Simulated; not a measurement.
Run report: ZnFe, geometry relaxation (part 1 of 3)

- system: ZnFe (Fm-3m, 2 atoms in the cell)
- method: DFT PBE, scalar-relativistic, plane waves, PAW, spin-polarised

The structure was made by swapping elements on the sites of another compound; it need not be a known phase. It belongs to a series of runs on one base structure; here: rock salt type (Fm-3m, No. 225). Figures and captions count atoms from 1; the log counts them from 0 in places.

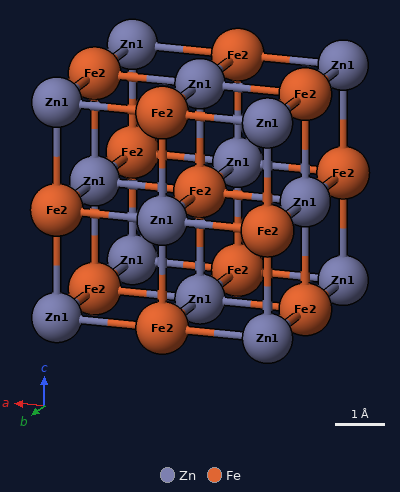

*The structure as given in the input (ball-and-stick view of the cell 4 times as large as that of the calculation, set on its symmetry axes, seen at an oblique angle; atoms are numbered from 1 in the order of the input).*

Near neighbours in the crystal (not all of them lie inside the picture): Zn has 6 Fe at 2.33 Å; Fe has 6 Zn at 2.33 Å.

Input:
```yaml
crystal:
  lattice:
    - [0.0, 2.3275523617, 2.3275523617]
    - [2.3275523617, 0.0, 2.3275523617]
    - [2.3275523617, 2.3275523617, 0.0]
  atoms:
    - { symbol: Zn, position: [0.0, 0.0, 0.0] }
    - { symbol: Fe, position: [0.5, 0.5, 0.5], spin: 2.65 }
basis:
  ecutwfc: 420
kpoints:
  mp_grid: { grid: [6, 6, 6] }
hamiltonian:
  xc: pbe
scf:
  occupations: { method: gaussian, width: 0.1 }
  lower_state_search: "off"
output:
  forces: true
  stress: true
  eigenvalues: true
  populations: true
magnetization:
  spin_polarized: true
relax:
  adjacent_minimum: "off"
  f_tol: 0.04
  max_steps: 70
  cell: { stress_tol: 0.4 }
```

Launch command:
```bash
dft run input.yaml --threads 1 --pin off --max-ram 2560MiB --backend cpu --events-out ev --progress --plain --runs-dir out
```

Output:
```
Engine: dft, x86_64-unknown-linux-gnu
Pseudopotentials: kind: paw
Pseudopotential: Zn, paw, valence charge 12, recommended cutoff 420 eV (normal), Zn.paw
Pseudopotential: Fe, paw, valence charge 16, recommended cutoff 420 eV (normal), Fe.paw
Functional definition: PBE
  parameter kappa = 0.804
  parameter beta = 0.06672455060314922
  exchange = pbe_x(kappa = kappa, mu = beta*pi^2/3)
  correlation = pbe_c(beta = beta)
Crystal: 2 atoms, lattice volume = 25.219 Å³
Basis set: ecut = 420 eV, 531 PW (Γ), exchange–correlation on 48×48×48 points (8 copies of the dense FFT grid, shifted against one another)
Bands: 20, of which v1, the nominal top of the filled ones, is band 14 counted from 1 (13 counted from 0)
Symmetry: 48 space group operations
Space group: Fm-3m (ITA 225), of the structure as read, at distance tolerance 2.9e-5 Å
Magnetic group: BNS 225.116 (UNI 1618), of the structure as read, at distance tolerance 2.9e-5 Å
k-points: 16 of 216
Non-local potential: Zn, projectors of the file, l = 0: 2, l = 1: 2, l = 2: 3, l = 3: 1
Non-local potential: Fe, projectors of the file, l = 0: 3, l = 1: 2, l = 2: 3, l = 3: 1
PAW form: soft (Blöchl's): semilocal exchange-correlation on the pseudo side does not see the compensation charge
PAW one-centre angular grid: Zn, 590 points (default); XC on 64 Gauss nodes
PAW one-centre angular grid: Fe, 590 points (default); XC on 64 Gauss nodes
Initial density: superposition of atomic densities (chi_scale 0.1, normalization cell)
Starting moments: Σ|m| = 2.65 μB on 1 of 2 sites
Initial wavefunctions: pseudopotential atomic-orbital guess
Functional: x = pbe(κ = 0.804, μ = 0.2195149727645171), c = pbe(β = 0.06672455060314922)
SCF iter   1: F=—  HF=-7798.675043 eV  |F-HF|=—  |Δ(HF+E_count)|=         —  Δρ=8.65e-2 (↑4.96e-2 ↓8.65e-2)  dr2=4.17e0  dr2_m=1.90e-1  M=2.054 μB ∫|m|=2.205 μB  β_m=0.30  ethr=3.10e-3  ⟨swp⟩=5.6  Hψ=2782  notcnv=0
preconditioner: auto → Kerker (q_TF=auto, 2.776 Å⁻¹)  [metal: Δε(μ)=0.035 eV  Ē_g=10.925 eV  σ=0.100 eV  W_gap=0.20  n_scr=14 (ndim 8)  ℏωp=33.1 eV  f_vac=0.000  D(μ)=2.46/eV (n_scr^D=26)]
spin=Collinear: Kerker preconditioning applied to the charge; magnetization (m = ρ↑ − ρ↓) channel mixes plain (no charge-response kernel on spin).
SCF iter   2: F=—  HF=-7798.133788 eV  |F-HF|=—  |Δ(HF+E_count)|=   5.41e-1  Δρ=2.58e-2 (↑2.58e-2 ↓2.58e-2)  dr2=3.06e-1  dr2_m=3.71e-2  M=2.300 μB ∫|m|=2.462 μB  β_m=1.00  ethr=3.10e-3  ⟨swp⟩=2.8  Hψ=1464  notcnv=0  defer=36
SCF iter   3: F=—  HF=-7798.128412 eV  |F-HF|=—  |Δ(HF+E_count)|=   5.38e-3  Δρ=1.68e-2 (↑1.33e-2 ↓1.68e-2)  dr2=1.80e-1  dr2_m=3.98e-3  M=2.285 μB ∫|m|=2.529 μB  β_m=1.00  ethr=1.09e-3  ⟨swp⟩=2.7  Hψ=1189  notcnv=0  defer=38
SCF iter   4: F=—  HF=-7798.054935 eV  |F-HF|=—  |Δ(HF+E_count)|=   7.35e-2  Δρ=5.68e-3 (↑5.68e-3 ↓5.62e-3)  dr2=1.23e-2  dr2_m=2.93e-3  M=2.306 μB ∫|m|=2.571 μB  β_m=1.00  ethr=6.42e-4  ⟨swp⟩=2.5  Hψ=1110  notcnv=0  defer=38
SCF iter   5: F=—  HF=-7798.070270 eV  |F-HF|=—  |Δ(HF+E_count)|=   1.53e-2  Δρ=6.70e-3 (↑3.76e-3 ↓6.70e-3)  dr2=1.12e-2  dr2_m=2.41e-3  M=2.347 μB ∫|m|=2.614 μB  β_m=1.00  ethr=4.39e-5  ⟨swp⟩=2.1  Hψ=1334  notcnv=0  defer=38
SCF iter   6: F=—  HF=-7798.081516 eV  |F-HF|=—  |Δ(HF+E_count)|=   1.12e-2  Δρ=2.91e-3 (↑2.31e-3 ↓2.91e-3)  dr2=3.99e-3  dr2_m=2.41e-4  M=2.357 μB ∫|m|=2.624 μB  β_m=1.00  ethr=4.00e-5  ⟨swp⟩=2.3  Hψ=811  notcnv=0  defer=38
SCF iter   7: F=—  HF=-7798.087594 eV  |F-HF|=—  |Δ(HF+E_count)|=   6.08e-3  Δρ=1.34e-3 (↑8.20e-4 ↓1.34e-3)  dr2=4.83e-4  dr2_m=5.24e-5  M=2.361 μB ∫|m|=2.628 μB  β_m=0.30  ethr=1.42e-5  ⟨swp⟩=1.2  Hψ=627  notcnv=0  defer=38
Mixer restart at iter 7: flushing history
spin-set hold released at iteration 7 (site moments contracting): the magnetisation degrees of freedom join the quasi-Newton model from the next iteration; the mixer history was flushed
SCF iter   8: F=—  HF=-7798.092492 eV  |F-HF|=—  |Δ(HF+E_count)|=   4.90e-3  Δρ=1.32e-3 (↑8.96e-4 ↓1.32e-3)  dr2=2.26e-4  dr2_m=1.32e-4  M=2.365 μB ∫|m|=2.632 μB  β_m=0.65  ethr=1.72e-6  ⟨swp⟩=2.2  Hψ=921  notcnv=0  defer=38
SCF iter   9: F=—  HF=-7798.099030 eV  |F-HF|=—  |Δ(HF+E_count)|=   6.54e-3  Δρ=2.86e-3 (↑5.82e-4 ↓2.86e-3)  dr2=1.66e-3  dr2_m=4.89e-4  M=2.394 μB ∫|m|=2.657 μB  β_m=0.62  ethr=8.08e-7  ⟨swp⟩=2.5  Hψ=1167  notcnv=0  defer=38
SCF iter  10: F=—  HF=-7798.098850 eV  |F-HF|=—  |Δ(HF+E_count)|=   1.80e-4  Δρ=1.08e-3 (↑1.08e-3 ↓9.09e-4)  dr2=7.12e-5  dr2_m=1.86e-4  M=2.393 μB ∫|m|=2.656 μB  β_m=0.81  ethr=8.08e-7  ⟨swp⟩=2.1  Hψ=1075  notcnv=0  defer=38
SCF iter  11: F=—  HF=-7798.098955 eV  |F-HF|=—  |Δ(HF+E_count)|=   1.05e-4  Δρ=3.61e-4 (↑1.58e-4 ↓3.61e-4)  dr2=1.34e-5  dr2_m=1.41e-5  M=2.404 μB ∫|m|=2.666 μB  β_m=0.90  ethr=2.54e-7  ⟨swp⟩=2.3  Hψ=1158  notcnv=0  defer=38
SCF iter  12: F=—  HF=-7798.098960 eV  |F-HF|=—  |Δ(HF+E_count)|=   4.49e-6  Δρ=1.32e-4 (↑5.26e-5 ↓1.32e-4)  dr2=2.21e-6  dr2_m=1.48e-6  M=2.406 μB ∫|m|=2.668 μB  β_m=0.95  ethr=4.79e-8  ⟨swp⟩=1.7  Hψ=781  notcnv=0  defer=38
SCF iter  13: F=—  HF=-7798.098960 eV  |F-HF|=—  |Δ(HF+E_count)|=   3.74e-7  Δρ=2.43e-5 (↑2.43e-5 ↓2.29e-5)  dr2=1.98e-7  dr2_m=3.65e-8  M=2.407 μB ∫|m|=2.669 μB  β_m=0.98  ethr=7.89e-9  ⟨swp⟩=2.6  Hψ=979  notcnv=0  defer=38
SCF iter  14: F=-7798.098960 eV  HF=-7798.098960 eV  |F-HF|=1.24e-8  |Δ(HF+E_count)|=   7.39e-8  Δρ=1.01e-5 (↑2.63e-6 ↓1.01e-5)  dr2=1.11e-8  dr2_m=6.93e-9  M=2.407 μB ∫|m|=2.669 μB  ethr=3.57e-10  ⟨swp⟩=9.8  Hψ=3109  notcnv=0
SCF 1 converged in 14 iterations: F = -7798.098960 eV  dr2 = 1.11e-8
  greatest PAW one-centre occupation: 1.003 electrons in one spin orbital (limit 2), on the Fe atom at site 1 (counted from 0), in its partial waves of l = 1
relax step   1: F+E_penalty+E_count = -7798.09896027 eV  Δ(F+E_penalty+E_count) = +0.000e0 eV  max|allowed force component| = 6.830e-29 eV/Å  Δτ_max = 0.0000 Å  P = +24.448 GPa  Ω = 25.219 Å³  (14 SCF iters, dr2 threshold 1.00e-7 eV, accepted)
Crystal: 2 atoms, lattice volume = 27.348 Å³
Initial density: handed on by an earlier stage of this run
Starting moments: Σ|m| = 2.65 μB on 1 of 2 sites; this step starts from the density that it was given
Initial wavefunctions: those handed on with the density
iter 1 solved again at ethr=7.00e-5 eV; its pass at ethr=3.10e-3 eV (dr2=1.96e-2 eV) is discarded
SCF iter   1: F=—  HF=-7798.330419 eV  |F-HF|=—  |Δ(HF+E_count)|=         —  Δρ=8.15e-3 (↑7.80e-3 ↓8.15e-3)  dr2=2.06e-2  dr2_m=9.90e-3  M=2.480 μB ∫|m|=2.777 μB  β_m=0.30  ethr=7.00e-5  ⟨swp⟩=2.2  Hψ=3826  notcnv=0
preconditioner: auto → none  [insulator: Δε(μ)=0.140 eV  Ē_g=11.401 eV  σ=0.100 eV  W_gap=0.51  n_scr=14 (ndim 8)  ℏωp=31.8 eV  f_vac=0.000  D(μ)=1.39/eV (n_scr^D=14)  ε∞_Penn≈8.8]
SCF iter   2: F=—  HF=-7798.325916 eV  |F-HF|=—  |Δ(HF+E_count)|=   4.50e-3  Δρ=6.14e-3 (↑6.14e-3 ↓3.23e-3)  dr2=2.49e-3  dr2_m=5.01e-3  M=2.481 μB ∫|m|=2.776 μB  β_m=0.37  ethr=7.00e-5  ⟨swp⟩=2.0  Hψ=1146  notcnv=0
SCF iter   3: F=—  HF=-7798.326269 eV  |F-HF|=—  |Δ(HF+E_count)|=   3.53e-4  Δρ=4.66e-3 (↑1.57e-3 ↓4.66e-3)  dr2=3.84e-3  dr2_m=2.20e-3  M=2.481 μB ∫|m|=2.783 μB  β_m=0.44  ethr=8.88e-6  ⟨swp⟩=2.1  Hψ=1280  notcnv=0
SCF iter   4: F=—  HF=-7798.326612 eV  |F-HF|=—  |Δ(HF+E_count)|=   3.43e-4  Δρ=3.34e-3 (↑3.34e-3 ↓1.04e-3)  dr2=3.51e-3  dr2_m=4.42e-4  M=2.481 μB ∫|m|=2.779 μB  β_m=0.38  ethr=8.88e-6  ⟨swp⟩=2.3  Hψ=1054  notcnv=0
SCF iter   5: F=—  HF=-7798.326121 eV  |F-HF|=—  |Δ(HF+E_count)|=   4.91e-4  Δρ=4.31e-4 (↑2.93e-4 ↓4.31e-4)  dr2=4.34e-5  dr2_m=2.00e-5  M=2.481 μB ∫|m|=2.784 μB  β_m=0.63  ethr=8.88e-6  ⟨swp⟩=2.5  Hψ=934  notcnv=0
SCF iter   6: F=—  HF=-7798.326111 eV  |F-HF|=—  |Δ(HF+E_count)|=   1.05e-5  Δρ=9.72e-5 (↑2.14e-5 ↓9.72e-5)  dr2=2.60e-6  dr2_m=4.91e-7  M=2.481 μB ∫|m|=2.785 μB  β_m=0.74  ethr=1.55e-7  ⟨swp⟩=2.2  Hψ=893  notcnv=0
iter 7 did not close the SCF: its close was put off for a magnetic moment that had not settled (scf_convergence_deferred on its scf_iter line)
SCF iter   7: F=-7798.326111 eV  HF=-7798.326111 eV  |F-HF|=5.96e-8  |Δ(HF+E_count)|=   3.31e-9  Δρ=1.77e-5 (↑1.77e-5 ↓1.46e-5)  dr2=2.44e-8  dr2_m=5.50e-8  M=2.481 μB ∫|m|=2.786 μB  β_m=0.87  ethr=7.14e-10  ⟨swp⟩=6.4  Hψ=3132  notcnv=0
iter 8 did not close the SCF: its close was put off until two iterations running show no level that it waits for move by more than its bar (scf_convergence_deferred on its scf_iter line)
SCF iter   8: F=-7798.326111 eV  HF=-7798.326111 eV  |F-HF|=7.25e-9  |Δ(HF+E_count)|=   8.18e-8  Δρ=5.46e-6 (↑5.46e-6 ↓1.99e-6)  dr2=8.10e-9  dr2_m=1.39e-9  M=2.481 μB ∫|m|=2.786 μB  β_m=0.94  ethr=8.70e-11  ⟨swp⟩=2.2  Hψ=2223  notcnv=0
SCF iter   9: F=-7798.326111 eV  HF=-7798.326111 eV  |F-HF|=3.65e-10  |Δ(HF+E_count)|=  1.37e-10  Δρ=7.08e-7 (↑7.00e-7 ↓7.08e-7)  dr2=3.48e-10  dr2_m=5.74e-12  M=2.481 μB ∫|m|=2.786 μB  ethr=2.89e-11  ⟨swp⟩=2.1  Hψ=1855  notcnv=0
SCF 2 converged in 9 iterations: F = -7798.326111 eV  dr2 = 3.48e-10
relax step   2: F+E_penalty+E_count = -7798.32611087 eV  Δ(F+E_penalty+E_count) = -2.272e-1 eV  max|allowed force component| = 4.677e-29 eV/Å  Δτ_max = 0.0000 Å  P = +10.606 GPa  Ω = 27.348 Å³  energy of the carried Pulay correction = -1.767e-3 eV  (9 SCF iters, dr2 threshold 2.00e-7 eV, accepted)
Crystal: 2 atoms, lattice volume = 29.237 Å³
Basis set: ecut = 420 eV, 537 PW (Γ), exchange–correlation on 48×48×48 points (8 copies of the dense FFT grid, shifted against one another)
iter 1 solved again at ethr=4.42e-5 eV; its pass at ethr=3.10e-3 eV (dr2=1.24e-2 eV) is discarded
SCF iter   1: F=—  HF=-7798.398607 eV  |F-HF|=—  |Δ(HF+E_count)|=         —  Δρ=4.75e-3 (↑4.53e-3 ↓4.75e-3)  dr2=1.37e-2  dr2_m=1.20e-3  M=2.481 μB ∫|m|=2.840 μB  β_m=0.30  ethr=4.42e-5  ⟨swp⟩=2.1  Hψ=3912  notcnv=0
preconditioner: auto → Kerker (q_TF=auto, 2.709 Å⁻¹)  [metal: Δε(μ)=0.011 eV  Ē_g=10.959 eV  σ=0.100 eV  W_gap=0.06  n_scr=14 (ndim 8)  ℏωp=30.7 eV  f_vac=0.000  D(μ)=1.35/eV (n_scr^D=14)]
spin=Collinear: Kerker preconditioning applied to the charge; magnetization (m = ρ↑ − ρ↓) channel mixes plain (no charge-response kernel on spin).
SCF iter   2: F=—  HF=-7798.396201 eV  |F-HF|=—  |Δ(HF+E_count)|=   2.41e-3  Δρ=2.60e-3 (↑2.60e-3 ↓2.54e-3)  dr2=4.21e-3  dr2_m=6.09e-4  M=2.481 μB ∫|m|=2.840 μB  β_m=0.44  ethr=4.42e-5  ⟨swp⟩=2.0  Hψ=788  notcnv=0
SCF iter   3: F=—  HF=-7798.395121 eV  |F-HF|=—  |Δ(HF+E_count)|=   1.08e-3  Δρ=1.14e-3 (↑1.06e-3 ↓1.14e-3)  dr2=1.10e-3  dr2_m=1.08e-4  M=2.481 μB ∫|m|=2.841 μB  β_m=0.52  ethr=1.50e-5  ⟨swp⟩=1.6  Hψ=769  notcnv=0
SCF iter   4: F=—  HF=-7798.394828 eV  |F-HF|=—  |Δ(HF+E_count)|=   2.93e-4  Δρ=5.12e-4 (↑5.12e-4 ↓4.47e-4)  dr2=1.09e-4  dr2_m=6.46e-7  M=2.481 μB ∫|m|=2.840 μB  β_m=0.55  ethr=3.94e-6  ⟨swp⟩=2.1  Hψ=893  notcnv=0
SCF iter   5: F=—  HF=-7798.394846 eV  |F-HF|=—  |Δ(HF+E_count)|=   1.82e-5  Δρ=2.88e-4 (↑2.87e-4 ↓2.88e-4)  dr2=5.83e-5  dr2_m=6.27e-8  M=2.481 μB ∫|m|=2.841 μB  β_m=0.66  ethr=3.89e-7  ⟨swp⟩=2.0  Hψ=1037  notcnv=0
SCF iter   6: F=—  HF=-7798.394860 eV  |F-HF|=—  |Δ(HF+E_count)|=   1.42e-5  Δρ=7.10e-5 (↑7.10e-5 ↓6.28e-5)  dr2=2.67e-6  dr2_m=1.36e-7  M=2.481 μB ∫|m|=2.840 μB  β_m=0.71  ethr=2.08e-7  ⟨swp⟩=2.0  Hψ=866  notcnv=0
SCF iter   7: F=—  HF=-7798.394861 eV  |F-HF|=—  |Δ(HF+E_count)|=   3.32e-7  Δρ=2.59e-5 (↑2.59e-5 ↓1.84e-5)  dr2=3.57e-7  dr2_m=1.97e-8  M=2.481 μB ∫|m|=2.840 μB  β_m=0.85  ethr=9.52e-9  ⟨swp⟩=2.2  Hψ=914  notcnv=0
SCF iter   8: F=-7798.394861 eV  HF=-7798.394861 eV  |F-HF|=1.85e-8  |Δ(HF+E_count)|=   6.17e-8  Δρ=4.72e-6 (↑4.72e-6 ↓3.94e-6)  dr2=2.40e-8  dr2_m=3.28e-10  M=2.481 μB ∫|m|=2.840 μB  ethr=7.14e-10  ⟨swp⟩=5.0  Hψ=2813  notcnv=0
SCF 3 converged in 8 iterations: F = -7798.394861 eV  dr2 = 2.40e-8
relax step   3: F+E_penalty+E_count = -7798.39486062 eV  Δ(F+E_penalty+E_count) = -6.875e-2 eV  max|allowed force component| = 1.237e-28 eV/Å  Δτ_max = 0.0000 Å  P = +1.781 GPa  Ω = 29.237 Å³  energy of the carried Pulay correction = -3.220e-3 eV  (8 SCF iters, dr2 threshold 2.00e-7 eV, accepted)
Crystal: 2 atoms, lattice volume = 29.650 Å³
Basis set: ecut = 420 eV, 561 PW (Γ), exchange–correlation on 48×48×48 points (8 copies of the dense FFT grid, shifted against one another)
iter 1 solved again at ethr=1.99e-6 eV; its pass at ethr=3.10e-3 eV (dr2=5.56e-4 eV) is discarded
SCF iter   1: F=—  HF=-7798.397233 eV  |F-HF|=—  |Δ(HF+E_count)|=         —  Δρ=9.48e-4 (↑9.41e-4 ↓9.48e-4)  dr2=5.62e-4  dr2_m=5.10e-5  M=2.481 μB ∫|m|=2.852 μB  β_m=0.30  ethr=1.99e-6  ⟨swp⟩=2.0  Hψ=3656  notcnv=0
preconditioner: auto → Kerker (q_TF=auto, 2.702 Å⁻¹)  [metal: Δε(μ)=0.008 eV  Ē_g=10.797 eV  σ=0.100 eV  W_gap=0.04  n_scr=14 (ndim 8)  ℏωp=30.5 eV  f_vac=0.000  D(μ)=1.34/eV (n_scr^D=14)]
spin=Collinear: Kerker preconditioning applied to the charge; magnetization (m = ρ↑ − ρ↓) channel mixes plain (no charge-response kernel on spin).
SCF iter   2: F=—  HF=-7798.397141 eV  |F-HF|=—  |Δ(HF+E_count)|=   9.19e-5  Δρ=5.47e-4 (↑5.47e-4 ↓4.99e-4)  dr2=1.70e-4  dr2_m=2.58e-5  M=2.481 μB ∫|m|=2.852 μB  β_m=0.45  ethr=1.99e-6  ⟨swp⟩=2.0  Hψ=785  notcnv=0
SCF iter   3: F=—  HF=-7798.397093 eV  |F-HF|=—  |Δ(HF+E_count)|=   4.87e-5  Δρ=2.36e-4 (↑2.30e-4 ↓2.36e-4)  dr2=4.85e-5  dr2_m=4.54e-6  M=2.481 μB ∫|m|=2.852 μB  β_m=0.50  ethr=6.06e-7  ⟨swp⟩=1.4  Hψ=718  notcnv=0
SCF iter   4: F=—  HF=-7798.397079 eV  |F-HF|=—  |Δ(HF+E_count)|=   1.40e-5  Δρ=9.66e-5 (↑9.66e-5 ↓7.90e-5)  dr2=3.62e-6  dr2_m=6.81e-8  M=2.481 μB ∫|m|=2.852 μB  β_m=0.58  ethr=1.73e-7  ⟨swp⟩=2.2  Hψ=883  notcnv=0
SCF iter   5: F=—  HF=-7798.397080 eV  |F-HF|=—  |Δ(HF+E_count)|=   1.27e-6  Δρ=6.79e-5 (↑6.18e-5 ↓6.79e-5)  dr2=3.42e-6  dr2_m=7.63e-9  M=2.481 μB ∫|m|=2.852 μB  β_m=0.62  ethr=1.29e-8  ⟨swp⟩=2.0  Hψ=1077  notcnv=0
SCF iter   6: F=-7798.397080 eV  HF=-7798.397080 eV  |F-HF|=1.22e-7  |Δ(HF+E_count)|=   2.23e-7  Δρ=1.73e-5 (↑1.73e-5 ↓1.35e-5)  dr2=1.49e-7  dr2_m=3.23e-9  M=2.481 μB ∫|m|=2.852 μB  ethr=7.14e-10  ⟨swp⟩=3.9  Hψ=2762  notcnv=0
SCF 4 converged in 6 iterations: F = -7798.397080 eV  dr2 = 1.49e-7
relax step   4: F+E_penalty+E_count = -7798.39708008 eV  Δ(F+E_penalty+E_count) = -2.219e-3 eV  max|allowed force component| = 2.155e-29 eV/Å  Δτ_max = 0.0000 Å  P = +0.194 GPa  Ω = 29.650 Å³  energy of the carried Pulay correction = -3.524e-3 eV  (6 SCF iters, dr2 threshold 2.00e-7 eV, accepted)
Initial wavefunctions: pseudopotential atomic-orbital guess (no wavefunctions were taken with the density)
iter 1 solved again at ethr=1.71e-7 eV; its pass at ethr=3.10e-3 eV (dr2=4.79e-5 eV) is discarded
```

Cost: the PBE cell relaxation behind this (2 atoms in its input) took 9.9 s of wall time on one thread of Intel Xeon Platinum 8375C (Ice Lake), with a peak memory of 0.33 GiB. The host was shared with other jobs. The program was a development build.
